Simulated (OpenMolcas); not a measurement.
# One shape, several levels: SiH4O4 (orthosilicic acid)

Wanted: a comparison of 6 runs (HF/def2-SVP, M06-2X/def2-SVP, PBE/def2-SVP, PBE0/def2-SVP, SVWN5/def2-SVP, MP2/def2-SVP) of SiH4O4 (orthosilicic acid). 

Program for the calculation: OpenMolcas 26.06.

## 1. The structure to begin with

SiH4O4: 9 atoms, total charge 0, spin state singlet. As SMILES, `O[Si](O)(O)O`. Geometry: relaxed at PBE0-D4/def2-TZVP. This is one conformer, not always the lowest.

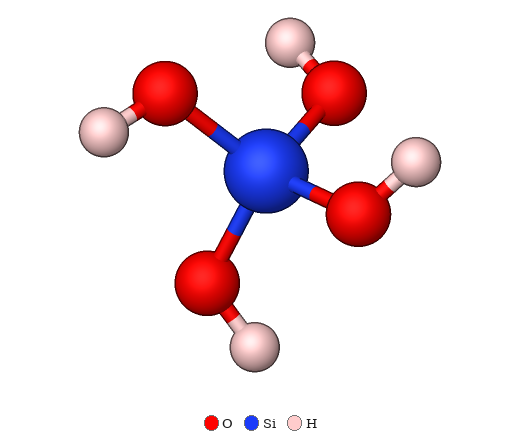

Viewed from a chosen angle; oxygen red, silicon blue, hydrogen pink.

## 2. Energy and gradient at HF/def2-SVP (run 1)

Input file mol.inp:

```
>>> EXPORT MOLCAS_PRINT=2
&gateway
baslib
$CurrDir
coord
9
angstrom
O       -0.969050       0.776350      -1.057560
Si       0.000010       0.000030      -0.000040
O        1.527610       0.433680      -0.372150
O       -0.043140      -1.629280      -0.059900
O       -0.515400       0.419370       1.489460
H       -0.639460       0.869750      -1.952330
H        2.226280      -0.135170      -0.046190
H       -0.768040      -2.056130       0.398680
H       -0.818790       1.321420       1.600040
basis
def2-SVP
group
NoSym
&seward
&scf
thresholds
1e-10 1e-07 1e-07 1e-05
prorbitals
1 1
&alaska
```

The basis set def2-SVP is read from a file made from the Basis Set Exchange's data (not shown).

Started as:

```bash
export MOLCAS_MEM=1860
pymolcas mol.inp > mol.log
```

Output:

```text
--- Start Module: gateway ---
[...]
--- Stop Module: gateway /rc=_RC_ALL_IS_WELL_ ---
[...]
      Basis functions           94
[...]
--- Start Module: scf ---
[...]
       Convergence after  12 Iterations
[...]
::    Total SCF energy                               -590.5905183008
[...]
      Total spin, S                                     0.0000000000
[...]
      Total electronic charge=   50.000000
      Total            charge=   -0.000000
[...]
      Dipole Moment (debye):
      Origin of the operator (angstrom)=    0.0000    0.0000   -0.0000
                   X= -2.2171E-05               Y= -4.0608E-04               Z=  5.9728E-04           Total=  7.2259E-04
      Quadrupole Moment (debye*angstrom):
[...]
--- Stop Module: scf /rc=_RC_ALL_IS_WELL_ ---
[...]
--- Start Module: alaska ---
[...]
 *              Molecular gradients               *
 **************************************************
  Irreducible representation: a
 ------------------------------------------------------------------------------------------
                              X                       Y                       Z
 ------------------------------------------------------------------------------------------
  O1               -5.14512615828266E-03   -1.10269931572482E-03    1.68133092843537E-02
  SI2               4.12168073315725E-06   -2.90521791928571E-06    1.66541550208276E-06
  O3               -1.32641950315993E-02    9.55831992493472E-03   -6.59277151330340E-03
  O4                1.36672964850608E-02    8.29394800061678E-03   -7.42039600367628E-03
  O5                4.73745792417191E-03   -1.67345059289243E-02   -2.81491191181615E-03
  H6                6.51057959086931E-03    5.03824129445274E-04   -1.38157507786341E-02
  H7                9.97204821102926E-03   -9.88729960154444E-03    6.04501509094679E-03
  H8               -1.21847342674002E-02   -5.29174307635083E-03    7.56286921309179E-03
[...]
--- Stop Module: alaska /rc=_RC_ALL_IS_WELL_ ---
[...]
```

Run time: 9 s. Hardware: 1 thread of Intel Xeon 6975P-C (Granite Rapids), shared host; peak memory 0.52 GiB.

## 3. Energy and gradient at M06-2X/def2-SVP (run 2)

Input file struct.xyz:

```xyz
9

O     -0.969050     0.776350    -1.057560
Si     0.000010     0.000030    -0.000040
O      1.527610     0.433680    -0.372150
O     -0.043140    -1.629280    -0.059900
O     -0.515400     0.419370     1.489460
H     -0.639460     0.869750    -1.952330
H      2.226280    -0.135170    -0.046190
H     -0.768040    -2.056130     0.398680
H     -0.818790     1.321420     1.600040
```

Input file calc.input:

```
* H4O4Si Kohn-Sham DFT

&gateway
  baslib=$CurrDir
  coord=struct.xyz
  basis=def2-SVP
  group=NoSym

&seward
  gridinput
  Grid=UltraFine
  End of Grid

&scf
  ksdft=M062X
  thresholds=1e-10 1e-07 1e-07 1e-05
  prorbitals=1 2

&alaska
```

The basis set def2-SVP is read from a file made from the Basis Set Exchange's data (not shown).

Started as:

```bash
export MOLCAS_MEM=1860
pymolcas calc.input > calc.log
```

Output:

```text
--- Start Module: gateway ---
[...]
--- Stop Module: gateway /rc=_RC_ALL_IS_WELL_ ---
[...]
      Basis functions           94
[...]
--- Start Module: scf ---
[...]
       Convergence after  12 Iterations
[...]
::    Total KS-DFT energy                            -592.5377671139
[...]
      Total spin, S                                     0.0000000000
[...]
      Total electronic charge=   50.000000
      Total            charge=   -0.000000
[...]
      Dipole Moment (debye):
      Origin of the operator (angstrom)=    0.0000    0.0000   -0.0000
                   X= -2.0893E-05               Y= -3.7488E-04               Z=  5.5593E-04           Total=  6.7085E-04
      Quadrupole Moment (debye*angstrom):
[...]
--- Stop Module: scf /rc=_RC_ALL_IS_WELL_ ---
[...]
--- Start Module: alaska ---
[...]
 *              Molecular gradients               *
 **************************************************
  Irreducible representation: a
 ------------------------------------------------------------------------------------------
                              X                       Y                       Z
 ------------------------------------------------------------------------------------------
  O1                7.31195342543600E-03   -4.04518505004958E-03    3.18403957845526E-03
  SI2               4.09611421317912E-06   -2.04954757024785E-06    6.26048331632754E-07
  O3               -6.72126363160785E-03   -4.98641703767611E-03    3.16773564362549E-03
  O4               -2.24245514889887E-03    8.32032419706152E-03    2.40238056513764E-03
  O5                1.64626212631092E-03    7.20468202320454E-04   -8.76036637666289E-03
  H6               -1.33012029740565E-03   -6.36602952255982E-04    3.58598362383145E-03
  H7               -2.88555041392691E-03    2.34694188992490E-03   -1.06930705162878E-03
  H8                2.75570612607989E-03    1.83770933409022E-03   -2.00580280168117E-03
[...]
--- Stop Module: alaska /rc=_RC_ALL_IS_WELL_ ---
[...]
```

Wall time 38 s (1 thread of Intel Xeon 6975P-C (Granite Rapids), shared host); peak memory 0.52 GiB.

Run 3 isn't shown in full; the table further down has it.

## 4. Energy and gradient at PBE0/def2-SVP (run 4)

Input file input.xyz:

```xyz
9

O     -0.969050     0.776350    -1.057560
Si     0.000010     0.000030    -0.000040
O      1.527610     0.433680    -0.372150
O     -0.043140    -1.629280    -0.059900
O     -0.515400     0.419370     1.489460
H     -0.639460     0.869750    -1.952330
H      2.226280    -0.135170    -0.046190
H     -0.768040    -2.056130     0.398680
H     -0.818790     1.321420     1.600040
```

Input file mol.input:

```
&GATEWAY
BasLib
$CurrDir
Coord
input.xyz
Basis
def2-SVP
Group
NoSym
&SEWARD
GridInput
Grid=UltraFine
End of Grid
&SCF
KSDFT
PBE0
Thresholds
1e-10 1e-07 1e-07 1e-05
PrOrbitals
1 2
&ALASKA
```

The basis set def2-SVP is read from a file made from the Basis Set Exchange's data (not shown).

Started as:

```bash
export MOLCAS_MEM=1860
pymolcas mol.input > mol.log
```

Output:

```text
--- Start Module: gateway ---
[...]
--- Stop Module: gateway /rc=_RC_ALL_IS_WELL_ ---
[...]
      Basis functions           94
[...]
--- Start Module: scf ---
[...]
       Convergence after  13 Iterations
[...]
::    Total KS-DFT energy                            -592.2213347190
[...]
      Total spin, S                                     0.0000000000
[...]
      Total electronic charge=   50.000000
      Total            charge=   -0.000000
[...]
      Dipole Moment (debye):
      Origin of the operator (angstrom)=    0.0000    0.0000   -0.0000
                   X= -1.9843E-05               Y= -3.6680E-04               Z=  5.4292E-04           Total=  6.5552E-04
      Quadrupole Moment (debye*angstrom):
[...]
--- Stop Module: scf /rc=_RC_ALL_IS_WELL_ ---
[...]
--- Start Module: alaska ---
[...]
 *              Molecular gradients               *
 **************************************************
  Irreducible representation: a
 ------------------------------------------------------------------------------------------
                              X                       Y                       Z
 ------------------------------------------------------------------------------------------
  O1                8.40508135955531E-03   -5.47981918280271E-03    5.08711401657358E-03
  SI2               4.11831947354010E-06   -1.84181187298895E-06    2.80356595822563E-07
  O3               -9.26140706568290E-03   -5.15094104629554E-03    3.79640847257789E-03
  O4               -1.98036957096903E-03    1.08973759252251E-02    1.99562335106940E-03
  O5                2.83124459726469E-03   -2.57710409047845E-04   -1.08852309180136E-02
  H6               -1.22484163202219E-03   -3.12060199765707E-04    2.63768860191060E-03
  H7               -1.98124799052213E-03    1.91709784402949E-03   -9.55457273956295E-04
  H8                2.19452085431637E-03    1.12892368048190E-03   -1.56059251209628E-03
[...]
--- Stop Module: alaska /rc=_RC_ALL_IS_WELL_ ---
[...]
```

Run time: 37 s. Hardware: 1 thread of Intel Xeon 6975P-C (Granite Rapids), shared host; peak memory 0.52 GiB.

Run 5 isn't shown in full; the table further down has it.

## 5. A single-point energy at MP2/def2-SVP (run 6)

Input file job.inp:

```
&GATEWAY
BasLib
$CurrDir
Coord
9
angstrom
O       -0.969050       0.776350      -1.057560
Si       0.000010       0.000030      -0.000040
O        1.527610       0.433680      -0.372150
O       -0.043140      -1.629280      -0.059900
O       -0.515400       0.419370       1.489460
H       -0.639460       0.869750      -1.952330
H        2.226280      -0.135170      -0.046190
H       -0.768040      -2.056130       0.398680
H       -0.818790       1.321420       1.600040
Basis
def2-SVP
Group
NoSym
&SEWARD
&SCF
Thresholds
1e-10 1e-07 1e-07 1e-05
PrOrbitals
1
&MBPT2
Frozen
9
```

The basis set def2-SVP is read from a file made from the Basis Set Exchange's data (not shown).

Started as:

```bash
export MOLCAS_MEM=1860
pymolcas job.inp > job.log
```

Output:

```text
--- Start Module: gateway ---
[...]
--- Stop Module: gateway /rc=_RC_ALL_IS_WELL_ ---
[...]
      Basis functions           94
[...]
--- Start Module: scf ---
[...]
       Convergence after  12 Iterations
[...]
::    Total SCF energy                               -590.5905183008
[...]
      Total spin, S                                     0.0000000000
[...]
      Total electronic charge=   50.000000
      Total            charge=   -0.000000
[...]
      Dipole Moment (debye):
      Origin of the operator (angstrom)=    0.0000    0.0000   -0.0000
                   X= -2.2171E-05               Y= -4.0608E-04               Z=  5.9728E-04           Total=  7.2259E-04
      Quadrupole Moment (debye*angstrom):
[...]
--- Stop Module: scf /rc=_RC_ALL_IS_WELL_ ---
[...]
--- Start Module: mbpt2 ---
[...]
WARNING!
Default frozen orbitals as non valence orbitals is overwritten by user input.
Default values:   6
[...]
       Reference weight ( Cref**2 )         =        0.82196
::    Total MBPT2 energy                             -591.4233177089
[...]
      Total MBPT2 calculations                           0.28      0.34
--- Stop Module: mbpt2 /rc=_RC_ALL_IS_WELL_ ---
[...]
```

It took 6.9 s on 1 thread of Intel Xeon 6975P-C (Granite Rapids), shared host; peak memory 0.52 GiB.

## 6. Overview of the runs

```csv
run,level,integration grid,task,energy (Eh),dipole moment (D) of the reference,HOMO energy (eV),LUMO energy (eV),wall time
1,HF/def2-SVP,–,gradient,-590.590518,0.00,-13.55,4.31,9 s
2,M06-2X/def2-SVP,UltraFine,gradient,-592.537767,0.00,-10.55,1.84,38 s
3,PBE/def2-SVP,UltraFine,gradient,-592.186574,0.00,-6.87,0.20,25 s
4,PBE0/def2-SVP,UltraFine,gradient,-592.221335,0.00,-8.78,1.14,37 s
5,SVWN5/def2-SVP,UltraFine,gradient,-589.361119,0.00,-7.02,0.08,19 s
6,MP2/def2-SVP,–,energy,-591.423318,0.00,-13.55,4.31,6.9 s
```

## 7. Summary of results

| quantity | value |
| --- | --- |
| run 6: total energy | -591.42332 Eh |
| run 6: dipole moment (mean-field density) | 0.00 D |
| run 6: HOMO energy (Hartree–Fock orbitals) | -13.55 eV |
| run 6: LUMO energy (Hartree–Fock orbitals) | 4.31 eV |
| run 6: HOMO–LUMO gap (Hartree–Fock orbitals) | 17.86 eV |
| run 6: correlation energy (9 core orbitals frozen) | -832.8 mEh |

In words: Over runs 1, 2, 3, 4, 5 the HOMO–LUMO gap runs from 7.07 eV (PBE/def2-SVP) to 17.86 eV (HF/def2-SVP). Exact exchange widens orbital gaps. Totals of different functionals can't be ranked against each other. All runs together took 2.2 min, the longest 38 s.
